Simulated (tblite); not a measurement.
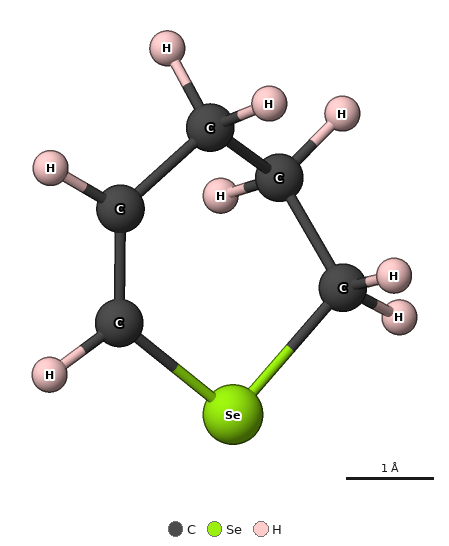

**Figure 1.** The starting structure (ball-and-stick view, seen at a tilt). Bond lengths as drawn: C–C 1.33 to 1.53 Å, C–H 1.08 to 1.10 Å and C–Se 1.89 to 1.97 Å.

C5H8Se: molecular dynamics

- system: C5H8Se, SMILES C1=C[Se]CCC1
- method: GFN2-xTB Langevin dynamics, gas phase (tblite 0.8.0)

What the program printed
```
t/fs     T/K      E/eV
    0.0   232.4   -487.90536
   25.0   160.8   -487.59520
   50.0   224.5   -487.66474
   75.0   186.2   -487.55034
  100.0   215.8   -487.63083
  125.0   193.2   -487.52787
  150.0   192.0   -487.48673
  175.0   203.5   -487.51152
  200.0   176.9   -487.31244
  225.0   332.9   -487.48048
  250.0   318.0   -487.35356
  275.0   290.0   -487.29039
  300.0   341.1   -487.58310
  325.0   270.5   -487.27962
  350.0   294.8   -487.41496
  375.0   298.2   -487.50698
  400.0   291.5   -487.55903
  425.0   310.0   -487.28127
  450.0   398.4   -487.60271
  475.0   287.0   -487.32572
  500.0   300.0   -487.38026
  525.0   294.7   -487.42017
  550.0   340.8   -487.43646
  575.0   286.8   -487.44130
  600.0   275.7   -487.47106
  625.0   226.7   -487.40680
  650.0   357.5   -487.56291
  675.0   239.2   -487.39207
  700.0   252.8   -487.45576
  725.0   234.6   -487.35178
  750.0   228.1   -487.33324
  775.0   400.4   -487.49457
  800.0   346.5   -487.53880
  825.0   353.5   -487.44085
  850.0   240.7   -487.23734
  875.0   257.5   -487.27941
  900.0   309.5   -487.46083
  925.0   339.9   -487.50234
  950.0   351.4   -487.39325
  975.0   201.6   -487.10133
 1000.0   284.3   -487.47496
```

Trajectory as extended XYZ (Å, eV, eV/Å), 7 of the 41 frames kept, from step=0 to step=40
```
14
Properties=species:S:1:pos:R:3:forces:R:3 step=0 time_fs=0.0 energy=-487.90536 temperature=232.4
C     1.3916    0.5064   -0.2766    0.0001  -0.0012  -0.0055
C     1.6806   -0.7507    0.0311    0.0033   0.0019   0.0061
Se    0.4383   -2.1205    0.4325    0.0015   0.0025  -0.0023
C    -1.1771   -1.0720    0.0235    0.0002   0.0033   0.0029
C    -1.0160    0.3650    0.4832    0.0013   0.0011   0.0050
C     0.0263    1.1207   -0.3362   -0.0033  -0.0035   0.0026
H     2.2085    1.1756   -0.5162    0.0005  -0.0001   0.0028
H     2.7019   -1.1021    0.0710    0.0009  -0.0030  -0.0024
H    -1.3444   -1.1293   -1.0537   -0.0012  -0.0034  -0.0005
H    -2.0005   -1.5680    0.5397   -0.0030   0.0010  -0.0014
H    -1.9795    0.8742    0.3946    0.0006  -0.0032  -0.0028
H    -0.7250    0.3795    1.5366   -0.0029  -0.0054   0.0066
H    -0.2959    1.1721   -1.3820   -0.0004   0.0059  -0.0058
H     0.0904    2.1485    0.0303    0.0024   0.0041  -0.0053
14
Properties=species:S:1:pos:R:3:forces:R:3 step=7 time_fs=175.0 energy=-487.51152 temperature=203.5
C     1.2082    0.4558   -0.2618   -2.3341   1.0087   0.5928
C     1.5378   -0.7544    0.1199    0.2393  -0.9197   0.4875
Se    0.3135   -2.2317    0.4213    0.2305   0.6962   0.1628
C    -1.3743   -1.1806    0.2503   -0.5065   0.0399   1.0522
C    -1.1938    0.2629    0.7636    0.0624   0.3669  -1.8449
C    -0.2384    0.9973   -0.2676   -0.1828  -0.4386   0.2239
H     1.9159    1.2376   -0.3608    0.7523   0.3053  -0.1749
H     2.5781   -0.9708    0.3649   -0.3055  -0.3536  -0.3526
H    -1.6006   -1.2474   -0.8048   -0.1875   0.3092  -0.2434
H    -2.2123   -1.6939    0.8027    0.9661   0.2428  -0.3119
H    -2.1557    0.8145    0.7123    0.2948  -0.4538  -0.0316
H    -0.8849    0.2969    1.7970    0.4867  -0.0851   0.0995
H    -0.7249    0.8062   -1.2436    0.3877   0.2096   0.2332
H    -0.2387    2.1066   -0.1230    0.0964  -0.9279   0.1073
14
Properties=species:S:1:pos:R:3:forces:R:3 step=13 time_fs=325.0 energy=-487.27962 temperature=270.5
C     1.0648    0.2193   -0.4823    0.2591   0.7547  -0.5556
C     1.4768   -1.0003   -0.1317   -1.0606   1.1326  -0.5860
Se    0.3505   -2.4230    0.2279    0.2435  -1.6716   0.4658
C    -1.4157   -1.6077    0.4636    1.4914   1.1673   0.4222
C    -1.1063   -0.1197    0.7338   -1.8571   0.5326   0.0477
C    -0.4137    0.6001   -0.4865    0.1288   0.8946   1.7750
H     1.8738    0.9755   -0.7359   -1.3462  -0.7672   0.2821
H     2.4824   -1.2912   -0.2122    1.0542  -0.2750   0.1621
H    -1.8255   -1.6806   -0.5226   -0.9437  -0.2947  -0.1823
H    -1.9332   -2.1108    1.3003    0.1247   0.2687  -0.6885
H    -2.1221    0.3260    0.8519    0.3524   0.1079  -0.2528
H    -0.6885    0.0357    1.7479    0.5723  -0.1306  -0.8368
H    -1.0129    0.3431   -1.3660    0.6003  -0.2148  -0.0814
H    -0.5497    1.7382   -0.3759    0.3812  -1.5044   0.0286
14
Properties=species:S:1:pos:R:3:forces:R:3 step=20 time_fs=500.0 energy=-487.38026 temperature=300.0
C     1.1328    0.2479   -0.1473    1.7675   0.5611  -0.8936
C     1.6324   -0.9835   -0.3014   -1.0418   1.0716   0.5540
Se    0.5775   -2.4752   -0.0693    0.1267  -1.0678   0.1171
C    -1.0258   -1.5308    0.4498   -1.0141  -0.5956  -0.0959
C    -0.9324   -0.1635    1.1248    0.4164  -1.1910  -1.1204
C    -0.2351    0.7464    0.1428    0.5376   2.1343   1.1603
H     1.9000    1.0341   -0.3163   -0.6306  -0.2959   0.2105
H     2.6699   -1.1700   -0.3926    0.6604  -0.0716  -0.3036
H    -1.6676   -1.5239   -0.4722    0.3394   0.2201   0.8023
H    -1.4904   -2.1680    1.2064   -0.2146  -0.4090  -0.2568
H    -1.9918    0.0126    1.2420   -0.0388   0.9000   0.6508
H    -0.3457   -0.2764    2.0451   -0.4432   0.2987  -0.0951
H    -0.8377    0.9516   -0.7277   -0.1660  -0.3743  -0.5135
H    -0.0769    1.7963    0.5814   -0.2988  -1.1806  -0.2160
14
Properties=species:S:1:pos:R:3:forces:R:3 step=27 time_fs=675.0 energy=-487.39207 temperature=239.2
C     0.9074    0.3563   -0.5796   -0.3002   2.1870   0.6235
C     1.4997   -0.7904   -0.7536    0.5072  -0.5260  -0.6969
Se    0.8649   -2.3146    0.0975   -0.5909  -1.2004   0.3137
C    -0.9967   -1.7135    0.6340    1.8165  -0.1654   2.3782
C    -0.9031   -0.3345    1.2427    0.5541   0.8305  -1.0907
C    -0.4022    0.6590    0.1410   -0.1397  -2.3349  -1.2076
H     1.3597    1.2604   -1.0200   -0.3601  -0.4439   0.0051
H     2.3174   -0.8962   -1.4787   -0.1831  -0.1652   0.6925
H    -1.5896   -1.7251   -0.2050   -1.3106  -0.1932  -1.7938
H    -1.3334   -2.4170    1.4156    0.1342  -0.0322  -0.5321
H    -1.8830   -0.0109    1.6307    0.3054  -0.0434  -0.2277
H    -0.1793   -0.3044    2.0560   -0.0379  -0.1131   0.1216
H    -1.0511    0.5944   -0.7650   -0.3866   0.3662   0.8457
H    -0.3874    1.6174    0.5328   -0.0082   1.8341   0.5685
14
Properties=species:S:1:pos:R:3:forces:R:3 step=33 time_fs=825.0 energy=-487.44085 temperature=353.5
C     0.8005    0.3826   -0.5038    0.3660   2.0396  -0.3140
C     1.5789   -0.6645   -0.5259   -0.1775  -1.5655   0.5784
Se    0.9601   -2.3767    0.2248    0.6633   0.7696  -0.3750
C    -0.7676   -1.7582    0.9378   -1.0094  -0.7923  -1.6716
C    -0.9109   -0.2942    1.2322    1.3281   0.5296   1.4731
C    -0.5392    0.6312    0.0506   -1.9108  -1.0562  -0.2831
H     1.2368    1.3236   -0.8742   -0.0005  -0.4073  -0.1152
H     2.5831   -0.6239   -0.9185   -0.1030  -0.3217   0.0587
H    -1.5362   -2.0927    0.1850    0.5411   0.2996   0.3718
H    -0.9313   -2.3860    1.7989   -0.0263  -0.0215   0.5294
H    -1.9511   -0.1475    1.5861    0.6404   0.2704  -0.1245
H    -0.1672   -0.1556    2.0819   -0.9569   0.4764  -0.6440
H    -1.3415    0.3776   -0.6734    0.4450  -0.0786  -0.3484
H    -0.6995    1.7061    0.1530    0.2005  -0.1421   0.8643
14
Properties=species:S:1:pos:R:3:forces:R:3 step=40 time_fs=1000.0 energy=-487.47496 temperature=284.3
C     0.8255    0.4350   -0.5047    0.9095  -0.4561  -0.2072
C     1.4783   -0.7132   -0.4617    1.1075  -0.1207  -0.2081
Se    1.0125   -2.3255    0.3263   -0.4284  -0.7745   0.3491
C    -0.8761   -1.8767    0.6058    0.0631   1.9360   1.4011
C    -0.9262   -0.3801    1.1925   -0.1379  -1.8684  -1.9159
C    -0.5398    0.5877    0.0603    0.1815   1.5588   1.1533
H     1.3596    1.1859   -1.1073   -0.8788   0.1429   0.5612
H     2.4797   -0.7985   -0.8841   -0.1500   0.0697  -0.0239
H    -1.3538   -1.8245   -0.3462   -0.4155  -0.4342  -0.6211
H    -1.3769   -2.5486    1.3124    0.3138  -0.0470  -0.3560
H    -1.9436   -0.2229    1.5682    0.3247   0.2531  -0.1472
H    -0.2028   -0.3407    1.9702    0.4064   0.2877   0.7858
H    -1.1480    0.4956   -0.8175   -1.0611   0.1661  -0.1293
H    -0.6006    1.6230    0.5061   -0.2347  -0.7137  -0.6418
```

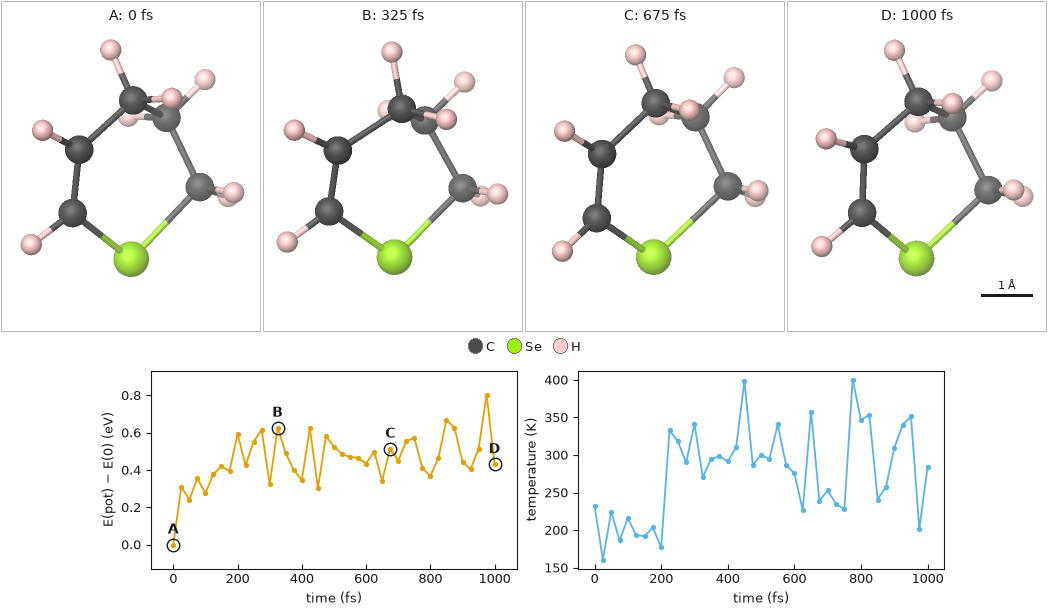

**Figure 2.** Frames of the molecular dynamics (ball-and-stick, seen at a tilt) above the curves, on which the letters mark them. The trajectory kept here has 41 frames over 1000 fs. The temperature starts at 232 K, ranges from 161 to 400 K and averages 292 K over the second half. The potential energy ends 0.430 eV above its first value. After an unweighted best fit of the last frame on the first, the root-mean-square displacement is 0.10 Å, and H7 has moved furthest (0.16 Å).

This output came from the following input.

Input
```
{"job": {"kind": "md", "xc": "GFN2-xTB", "basis": "xTB", "temperature": 300, "steps": 2000, "every": 50}, "charge": 0, "multiplicity": 1}
C      1.391635     0.506411    -0.276560
C      1.680639    -0.750668     0.031094
Se     0.438257    -2.120459     0.432514
C     -1.177064    -1.072028     0.023470
C     -1.015967     0.364967     0.483223
C      0.026268     1.120735    -0.336193
H      2.208529     1.175553    -0.516225
H      2.701890    -1.102069     0.071027
H     -1.344437    -1.129298    -1.053730
H     -2.000459    -1.567964     0.539687
H     -1.979512     0.874223     0.394629
H     -0.724974     0.379509     1.536597
H     -0.295885     1.172120    -1.381992
H      0.090402     2.148495     0.030293
```

The first line tells a small driver script what to run in tblite; the rest is the geometry in Å.

Launch command:
```bash
OMP_NUM_THREADS=1 python <driver script> task.json out
```

Summary

```json
{"quantity": "outcome", "value": "finished"}
{"quantity": "mean temperature over the second half", "value": "292 K"}
{"quantity": "trajectory", "value": "41 frames kept, 1000 fs"}
{"quantity": "hardware", "value": "1 CPU thread, shared host"}
{"quantity": "wall time", "value": "9.3 s"}
{"quantity": "peak memory", "value": "0.18 GiB"}
```

Hardware: one thread of Intel Xeon Platinum 8488C. The machine was shared with other jobs.
